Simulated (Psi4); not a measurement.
**USVWN5/cc-pVTZ run of SiH2Cl (SMILES [SiH2]Cl)**

What is the vertical doublet–quartet gap of SiH2Cl at USVWN5/cc-pVTZ? 

Program for the calculation: Psi4 1.11.

1 further run of the same task is left out (set aside as unsound or not needed).

## 1. Starting point

SiH2Cl: 4 atoms, total charge 0, spin state doublet. As SMILES, `[SiH2]Cl`. The coordinates come from a GFN2-xTB relaxation.

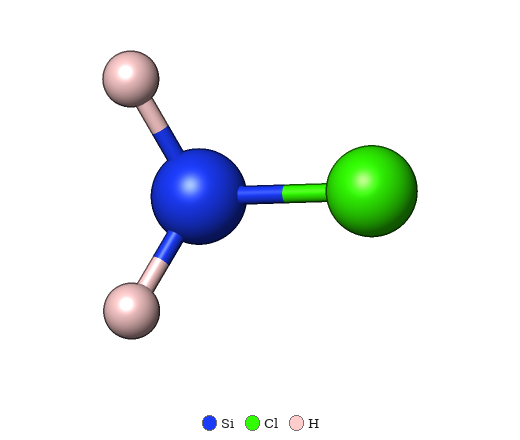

Viewed from a chosen angle; silicon blue, chlorine green, hydrogen pink.

## 2. Energy and forces at USVWN5/cc-pVTZ

Input file clh2si.inp:

```
memory 1.6 GB

molecule system {
  0 2
  Si    -0.283580     0.237700     0.131590
  Cl     1.597690    -0.059610     0.811090
  H     -1.065000    -0.978280     0.263310
  H     -0.249110     0.800200    -1.205980
  symmetry c1
}

set basis cc-pVTZ
set reference uks
set puream true
set e_convergence 1e-09
set d_convergence 1e-08
set scf_type pk
set dft_radial_points 99
set dft_spherical_points 590
set maxiter 200

e_tot, wfn = gradient('scf', dft_functional={"name": "SVWN5", "x_functionals": {"LDA_X": {}}, "c_functionals": {"LDA_C_VWN": {}}}, return_wfn=True)
oeprop(wfn, 'QUADRUPOLE', 'MAYER_INDICES', 'LOWDIN_CHARGES', title='SCF')
```

Started as:

```console
psi4 -i clh2si.inp -o clh2si.out -n 1
```

clh2si.out:

```text
Psi4 1.11 release

gradient() will perform analytic gradient computation.

   => Loading Basis Set <=

    Name: CC-PVTZ
    Role: ORBITAL
    Keyword: BASIS

         ---------------------------------------------------------
                                   SCF
                              UKS Reference
                        1 Threads,   1525 MiB Core
         ---------------------------------------------------------

  ==> Geometry <==

    Molecular point group: c1
    Full point group: C1

    Geometry (in Angstrom), charge = 0, multiplicity = 2:

       Center              X                  Y                   Z               Mass
    ------------   -----------------  -----------------  -----------------  -----------------
         SI          -1.001102643475     0.170180724397    -0.347068250065    27.976926534650
         CL           0.880167356525    -0.127129275603     0.332431749935    34.968852682000
         H           -1.782522643475    -1.045799275603    -0.215348250065     1.007825032230
         H           -0.966632643475     0.732680724397    -1.684638250065     1.007825032230

  Running in c1 symmetry.

  Rotational constants: A =      4.60223  B =      0.24285  C =      0.23483 [cm^-1]
  Rotational constants: A = 137971.49423  B =   7280.47157  C =   7039.97019 [MHz]
  Nuclear repulsion =   78.978688451799243

  Charge       = 0
  Multiplicity = 2
  Electrons    = 33
  Nalpha       = 17
  Nbeta        = 16

  ==> Algorithm <==

  SCF Algorithm Type is PK.
  DIIS enabled.
  MOM disabled.
  Fractional occupation disabled.
  Guess Type is SAD.
  Energy threshold   = 1.00e-09
  Density threshold  = 1.00e-08
  Integral threshold = 1.00e-12

  ==> Primary Basis <==

  Basis Set: CC-PVTZ
    Blend: CC-PVTZ
    Number of shells: 36
    Number of basis functions: 96
    Number of Cartesian functions: 108
    Spherical Harmonics?: true
    Max angular momentum: 3

  ==> DFT Potential <==

   => LibXC <=

    Version 7.1.2

   => Composite Functional: SVWN5 <=

    Slater exchange
    Vosko, Wilk & Nusair (VWN5)

    Deriv               =              1
    GGA                 =          FALSE
    Meta                =          FALSE

    Exchange Hybrid     =          FALSE
    MP2 Hybrid          =          FALSE

   => Exchange Functionals <=

    1.0000         XC_LDA_X

   => Correlation Functionals <=

    1.0000     XC_LDA_C_VWN

   => LibXC Density Thresholds  <==

    XC_LDA_C_VWN:  1.00E-15
    XC_LDA_X:  1.00E-15

   => Molecular Quadrature <=

    Radial Scheme          =       TREUTLER
    Pruning Scheme         =           NONE
    Nuclear Scheme         =       TREUTLER

    Blocking Scheme        =         OCTREE
    BS radius alpha        =              1
    Pruning alpha          =              1
    Radial Points          =             99
    Spherical Points       =            590
    Total Points           =         221590
    Total Blocks           =           1668
    Max Points             =            256
    Max Functions          =             96
    Weights Tolerance      =       1.00E-15

  ==> Integral Setup <==

  Using in-core PK algorithm.
   Calculation information:
      Number of atoms:                   4
      Number of AO shells:              36
      Number of primitives:            136
      Number of atomic orbitals:       108
      Number of basis functions:        96

      Integral cutoff                 1.00e-12
      Number of threads:                 1

  Performing in-core PK
  Using 21682992 doubles for integral storage.
  We computed 221478 shell quartets total.
  Whereas there are 222111 unique shell quartets.

  ==> DiskJK: Disk-Based J/K Matrices <==

    J tasked:                  Yes
    K tasked:                   No
    wK tasked:                  No
    Memory [MiB]:             1002
    Schwarz Cutoff:          1E-12

  Cached 100.0% of DFT collocation blocks in 0.139 [GiB].

  Minimum eigenvalue in the overlap matrix is 2.9324194639E-03.
  Reciprocal condition number of the overlap matrix is 6.2327511253E-04.
    Using symmetric orthogonalization.

  ==> Pre-Iterations <==

  SCF Guess: Superposition of Atomic Densities via on-the-fly atomic UHF (no occupation information).

   -------------------------
    Irrep   Nso     Nmo
   -------------------------
     A         96      96
   -------------------------
    Total      96      96
   -------------------------

  ==> Iterations <==

                        Total Energy        Delta E     RMS |[F,P]|

   @UKS iter SAD:  -748.10065346586680   -7.48101e+02   0.00000e+00
   @UKS iter   1:  -748.17051773690480   -6.98643e-02   4.15889e-03 DIIS/ADIIS
   @UKS iter   2:  -748.17350030218313   -2.98257e-03   3.99268e-03 DIIS/ADIIS
   @UKS iter   3:  -748.24781961096323   -7.43193e-02   8.05022e-04 DIIS/ADIIS
   @UKS iter   4:  -748.25111578940243   -3.29618e-03   2.20530e-04 DIIS/ADIIS
   @UKS iter   5:  -748.25133941589263   -2.23626e-04   7.41683e-05 DIIS
   @UKS iter   6:  -748.25137080453976   -3.13886e-05   8.39319e-06 DIIS
   @UKS iter   7:  -748.25137127421635   -4.69677e-07   2.26127e-06 DIIS
   @UKS iter   8:  -748.25137130113671   -2.69204e-08   8.95225e-07 DIIS
   @UKS iter   9:  -748.25137130585199   -4.71528e-09   1.06914e-07 DIIS
   @UKS iter  10:  -748.25137130593339   -8.13998e-11   4.77893e-08 DIIS
   @UKS iter  11:  -748.25137130595010   -1.67120e-11   5.58939e-09 DIIS
  Energy and wave function converged.

  ==> Post-Iterations <==

   Electrons on quadrature grid:
      Nalpha   =   16.9999999732 ; deviation = -2.681e-08
      Nbeta    =   15.9999999706 ; deviation = -2.941e-08
      Ntotal   =   32.9999999438 ; deviation = -5.622e-08

   @Spin Contamination Metric:   1.138407833E-03
   @S^2 Expected:                7.500000000E-01
   @S^2 Observed:                7.511384078E-01
   @S   Expected:                5.000000000E-01
   @S   Observed:                5.000000000E-01

    Orbital Energies [Eh]
    ---------------------

    Alpha Occupied:

       1A   -100.348114     2A    -65.176216     3A     -9.155997
       4A     -7.013708     5A     -7.008467     6A     -7.007162
       7A     -5.062353     8A     -3.505682     9A     -3.503856
      10A     -3.500414    11A     -0.771548    12A     -0.498692
      13A     -0.369477    14A     -0.360015    15A     -0.324998
      16A     -0.293765    17A     -0.186675

    Alpha Virtual:

      18A     -0.042316    19A      0.002672    20A      0.017710
      21A      0.098313    22A      0.133747    23A      0.140052
      24A      0.153081    25A      0.159078    26A      0.188420
      27A      0.204223    28A      0.245228    29A      0.265238
      30A      0.316743    31A      0.338817    32A      0.352026
      33A      0.372374    34A      0.405123    35A      0.504114
      36A      0.506592    37A      0.532583    38A      0.537903
      39A      0.557010    40A      0.652454    41A      0.738047
      42A      0.844489    43A      0.844941    44A      0.867220
      45A      0.873589    46A      0.885977    47A      0.915723
      48A      0.949141    49A      1.034479    50A      1.079873
      51A      1.144120    52A      1.148647    53A      1.166904
      54A      1.273364    55A      1.284456    56A      1.311675
      57A      1.385169    58A      1.476325    59A      1.816913
      60A      1.818642    61A      1.876198    62A      1.902857
      63A      1.936443    64A      1.958094    65A      1.991495
      66A      1.996235    67A      2.065399    68A      2.070232
      69A      2.074274    70A      2.128324    71A      2.145183
      72A      2.203542    73A      2.346855    74A      2.350311
      75A      2.435023    76A      2.452715    77A      2.777232
      78A      2.960876    79A      3.141783    80A      3.193750
      81A      3.227766    82A      3.301711    83A      3.421906
      84A      3.460785    85A      3.477759    86A      3.617687
      87A      3.678133    88A      3.795655    89A      3.851191
      90A      3.886172    91A      3.899856    92A      3.996278
      93A      4.052275    94A      4.588124    95A      4.768988
      96A      4.824497

    Beta Occupied:

       1A   -100.347382     2A    -65.173248     3A     -9.155155
       4A     -7.012923     5A     -7.006819     6A     -7.006555
       7A     -5.058506     8A     -3.501513     9A     -3.497413
      10A     -3.497369    11A     -0.767740    12A     -0.485113
      13A     -0.363119    14A     -0.353362    15A     -0.316762
      16A     -0.290009

    Beta Virtual:

      17A     -0.142163    18A     -0.029851    19A      0.012505
      20A      0.035191    21A      0.111912    22A      0.146053
      23A      0.156202    24A      0.164699    25A      0.166015
      26A      0.201602    27A      0.226437    28A      0.252952
      29A      0.278311    30A      0.324516    31A      0.345535
      32A      0.357084    33A      0.381815    34A      0.416297
      35A      0.508852    36A      0.519020    37A      0.542731
      38A      0.550973    39A      0.565714    40A      0.668850
      41A      0.748100    42A      0.856026    43A      0.856657
      44A      0.888620    45A      0.901272    46A      0.909111
      47A      0.938035    48A      0.964123    49A      1.048540
      50A      1.113673    51A      1.163810    52A      1.167273
      53A      1.185053    54A      1.292783    55A      1.305567
      56A      1.329996    57A      1.393372    58A      1.483602
      59A      1.820944    60A      1.822426    61A      1.881363
      62A      1.904754    63A      1.940737    64A      1.987044
      65A      1.996244    66A      2.000705    67A      2.069957
      68A      2.075573    69A      2.079094    70A      2.133610
      71A      2.147140    72A      2.213901    73A      2.354210
      74A      2.355946    75A      2.446085    76A      2.460331
      77A      2.787448    78A      2.969591    79A      3.148446
      80A      3.201325    81A      3.234898    82A      3.309629
      83A      3.429284    84A      3.468181    85A      3.487362
      86A      3.624206    87A      3.685060    88A      3.803185
      89A      3.860885    90A      3.894188    91A      3.909169
      92A      4.004299    93A      4.059860    94A      4.595829
      95A      4.777827    96A      4.829322

    Final Occupation by Irrep:
              A
    DOCC [    16 ]
    SOCC [     1 ]
    NA   [    17 ]
    NB   [    16 ]

  @UKS Final Energy:  -748.25137130595010

   => Energetics <=

    Nuclear Repulsion Energy =             78.9786884517992434
    One-Electron Energy =               -1194.5331544753885282
    Two-Electron Energy =                 414.4703410309340370
    DFT Exchange-Correlation Energy =     -47.1672463132947044
    Empirical Dispersion Energy =           0.0000000000000000
    VV10 Nonlocal Energy =                  0.0000000000000000
    Total Energy =                       -748.2513713059501015

  UHF NO Occupations:
  HONO-2 :   15  A 1.9998680
  HONO-1 :   16  A 1.9997066
  HONO-0 :   17  A 1.0000000
  LUNO+0 :   18  A 0.0002934
  LUNO+1 :   19  A 0.0001320
  LUNO+2 :   20  A 0.0001126
  LUNO+3 :   21  A 0.0000207

Computation Completed

Properties will be evaluated at   0.000000,   0.000000,   0.000000 [a0]

Properties computed using the SCF density matrix

 Multipole Moments:

 ------------------------------------------------------------------------------------
     Multipole            Electronic (a.u.)      Nuclear  (a.u.)        Total (a.u.)
 ------------------------------------------------------------------------------------

 L = 1.  Multiply by 2.5417464519 to convert [e a0] to [Debye]
 Dipole X            :          3.0816515           -3.4048088           -0.3231573
 Dipole Y            :          0.1653663           -0.1734506           -0.0080843
 Dipole Z            :          1.9057460           -2.0930649           -0.1873189
 Magnitude           :                                                    0.3736099

 ------------------------------------------------------------------------------------

	total time  =         26 seconds =       0.43 minutes

         ------------------------------------------------------------
                                   SCF GRAD
         ------------------------------------------------------------

  ==> Geometry <==

    Molecular point group: c1
    Full point group: C1

    Geometry (in Angstrom), charge = 0, multiplicity = 2:

       Center              X                  Y                   Z               Mass
    ------------   -----------------  -----------------  -----------------  -----------------
         SI          -1.001102643475     0.170180724397    -0.347068250065    27.976926534650
         CL           0.880167356525    -0.127129275603     0.332431749935    34.968852682000
         H           -1.782522643475    -1.045799275603    -0.215348250065     1.007825032230
         H           -0.966632643475     0.732680724397    -1.684638250065     1.007825032230

  Nuclear repulsion =   78.978688451799243

  ==> Basis Set <==

  Basis Set: CC-PVTZ
    Blend: CC-PVTZ
    Number of shells: 36
    Number of basis functions: 96
    Number of Cartesian functions: 108
    Spherical Harmonics?: true
    Max angular momentum: 3

  ==> DirectJKGrad: Integral-Direct SCF Gradients <==

    Gradient:                    1
    J tasked:                  Yes
    K tasked:                   No
    wK tasked:                  No
    Integrals threads:           1
    Schwarz Cutoff:          1E-12

  ==> DFT Potential <==

   => LibXC <=

    Version 7.1.2

   => Composite Functional: SVWN5 <=

    Slater exchange
    Vosko, Wilk & Nusair (VWN5)

    Deriv               =              1
    GGA                 =          FALSE
    Meta                =          FALSE

    Exchange Hybrid     =          FALSE
    MP2 Hybrid          =          FALSE

   => Exchange Functionals <=

    1.0000         XC_LDA_X

   => Correlation Functionals <=

    1.0000     XC_LDA_C_VWN

   => LibXC Density Thresholds  <==

    XC_LDA_C_VWN:  1.00E-15
    XC_LDA_X:  1.00E-15

   => Molecular Quadrature <=

    Radial Scheme          =       TREUTLER
    Pruning Scheme         =           NONE
    Nuclear Scheme         =       TREUTLER

    Blocking Scheme        =         OCTREE
    BS radius alpha        =              1
    Pruning alpha          =              1
    Radial Points          =             99
    Spherical Points       =            590
    Total Points           =         221590
    Total Blocks           =           1668
    Max Points             =            256
    Max Functions          =             96
    Weights Tolerance      =       1.00E-15

  -Total Gradient:
     Atom            X                  Y                   Z
    ------   -----------------  -----------------  -----------------
       1        0.004788643179    -0.013989477617    -0.014104697193
       2       -0.011165349963     0.002907846536    -0.002765541647
       3        0.007568331009     0.015206357089     0.000458470864
       4       -0.001192380600    -0.004124746065     0.016411338461

	total time  =         38 seconds =       0.63 minutes

Properties will be evaluated at   0.000000,   0.000000,   0.000000 [a0]

Properties computed using the SCF density matrix

 Multipole Moments:

 ------------------------------------------------------------------------------------
     Multipole            Electronic (a.u.)      Nuclear  (a.u.)        Total (a.u.)
 ------------------------------------------------------------------------------------

 L = 1.  Multiply by 2.5417464519 to convert [e a0] to [Debye]
 Dipole X            :          3.0816515           -3.4048088           -0.3231573
 Dipole Y            :          0.1653663           -0.1734506           -0.0080843
 Dipole Z            :          1.9057460           -2.0930649           -0.1873189
 Magnitude           :                                                    0.3736099

 L = 2.  Multiply by 1.3450342976 to convert [e a0^2] to [Debye ang]
 Quadrupole XX       :       -131.3609811          111.8188406          -19.5421406
 Quadrupole XY       :         11.3263670          -11.1825934            0.1437736
 Quadrupole XZ       :        -41.8448660           42.3197159            0.4748499
 Quadrupole YY       :        -28.6214501            8.2517644          -20.3696857
 Quadrupole YZ       :          8.8667236           -9.1220788           -0.2553552
 Quadrupole ZZ       :        -43.1724260           23.0314214          -20.1410046
 Traceless XX        :        -63.6426954           64.1181651            0.4754697
 Traceless YY        :         39.0968356          -39.4489111           -0.3520754
 Traceless ZZ        :         24.5458598          -24.6692541           -0.1233943

 ------------------------------------------------------------------------------------
  Lowdin Charges: (a.u.)
   Center  Symbol    Alpha    Beta     Spin     Total
       1    SI     7.40757  6.58515  0.82242  0.00728
       2    CL     8.43621  8.33302  0.10319  0.23077
       3     H     0.57813  0.54090  0.03723 -0.11903
       4     H     0.57808  0.54093  0.03715 -0.11902

  Total alpha = 17.00000, Total beta = 16.00000, Total charge =  0.00000

  Mayer Bond Indices:

  Total Bond Index:
  Irrep: 1 Size: 4 x 4

                 1                   2                   3                   4

    1     0.00000000000000     1.27417816230083     0.94888187902005     0.94905034842937
    2     1.27417816230083     0.00000000000000     0.01544824180703     0.01536718722237
    3     0.94888187902005     0.01544824180703     0.00000000000000     0.01681872231983
    4     0.94905034842937     0.01536718722237     0.01681872231983     0.00000000000000

  Alpha Contribution:
  Irrep: 1 Size: 4 x 4

                 1                   2                   3                   4

    1     0.00000000000000     0.57346972560845     0.47941627525210     0.47950947897613
    2     0.57346972560845     0.00000000000000     0.00663485170257     0.00659858294698
    3     0.47941627525210     0.00663485170257     0.00000000000000     0.00595237659986
    4     0.47950947897613     0.00659858294698     0.00595237659986     0.00000000000000

  Beta Contribution:
  Irrep: 1 Size: 4 x 4

                 1                   2                   3                   4

    1     0.00000000000000     0.70070843669238     0.46946560376794     0.46954086945324
    2     0.70070843669238     0.00000000000000     0.00881339010446     0.00876860427539
    3     0.46946560376794     0.00881339010446     0.00000000000000     0.01086634571997
    4     0.46954086945324     0.00876860427539     0.01086634571997     0.00000000000000

  Atomic Valences:

 #  #
 Irrep: 1
      1:    3.172110389750237
      2:    1.304993591330220
      3:    0.981148843146903
      4:    0.981236257971565

    Psi4 run time: 0:01:03.99
```

It took 66 s on 1 thread of Intel Xeon Platinum 8259CL at 2.50GHz (Skylake/Cascade Lake), shared host; peak memory 0.72 GiB.

(Continued in part 2 of 2.)
